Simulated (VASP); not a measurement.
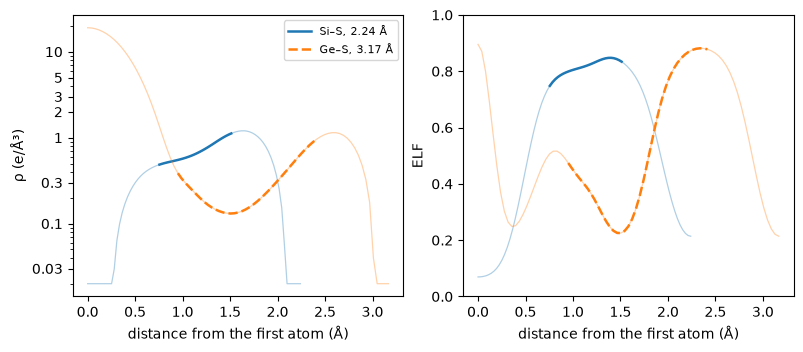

Figure. SiGeS3. Valence charge density (pseudo) and ELF along straight lines between neighbouring atoms. Thin, pale parts lie inside the atomic spheres.

Space group Pm-3m; a generated structure, not necessarily the stable one.

Method: VASP Kohn-Sham DFT of a periodic cell, PBEsol, VASP PAW PBE potentials, recommended in VASP.

In a PAW calculation such maps are meaningful between the atoms, not at the nuclei.

What can be read from the curves?

Si–S (2.24 Å): ρ is about 0.64 e/Å³ halfway; the ELF peaks at about 0.85 between the atoms.
Ge–S (3.17 Å): ρ at the midpoint is about 0.13 e/Å³; the ELF peaks at about 0.90 in the valence shell of S, 0.8 Å from its nucleus, and drops to about 0.25 between the two atoms.

Time and hardware: the PBEsol single point behind this (5 atoms in its input) took 15 s of wall time on one MPI rank of Intel Xeon 6975P-C (Granite Rapids). Command: `mpirun -np 1 vasp_std > vasp.out`. The host was shared, so the time is rough.
